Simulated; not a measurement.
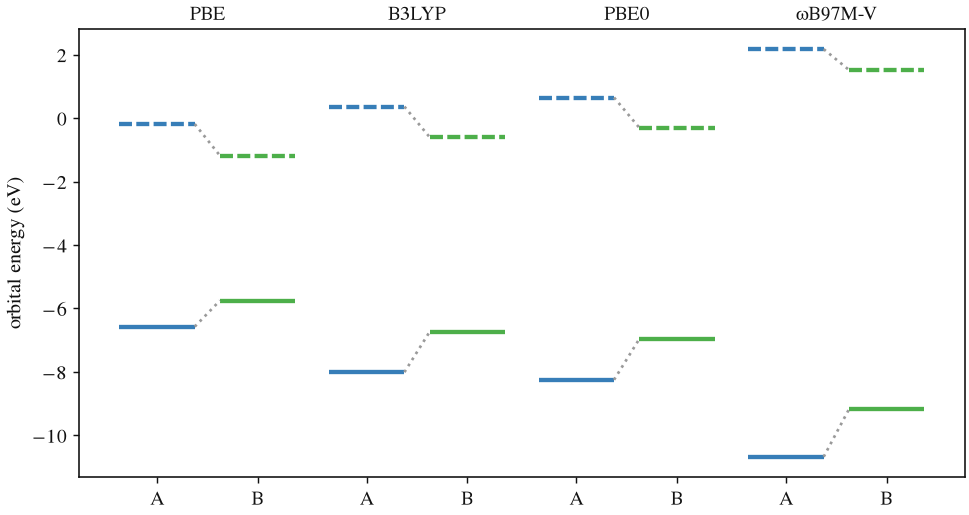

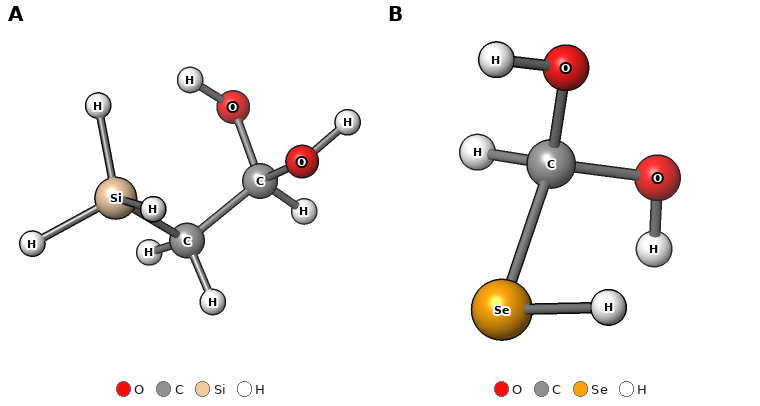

One change: A, C₂H₈O₂Si (SMILES OC(O)C[SiH3]), becomes B, CH₄O₂Se (SMILES OC(O)[SeH]). CH₅Si (bound through C) on C is replaced by SeH. HOMO (solid) and LUMO (dashed) computed in def2-TZVPP at PBE0-D4/def2-TZVP geometries, both minima by their frequencies, gas phase. Empty levels above zero depend strongly on the basis.

> What does the change do to HOMO and LUMO?

PBE: the HOMO rises by 0.82 eV, the LUMO falls by 0.99 eV, and the separation goes from 6.39 to 4.57 eV. B3LYP: the HOMO rises by 1.27 eV, the LUMO falls by 0.96 eV, and the separation goes from 8.37 to 6.14 eV. PBE0: the HOMO rises by 1.28 eV, the LUMO falls by 0.95 eV, and the separation goes from 8.90 to 6.67 eV. ωB97M-V: the HOMO rises by 1.49 eV, the LUMO falls by 0.65 eV, and the separation goes from 12.85 to 10.71 eV.

> Do the functionals agree on the effect?

They agree on the direction for both levels; the HOMO shift lies between 0.82 and 1.49 eV and the LUMO shift between −0.99 and −0.65 eV, while the separations themselves differ by up to 6.5 eV between functionals.

Note: one conformer of each flexible molecule.
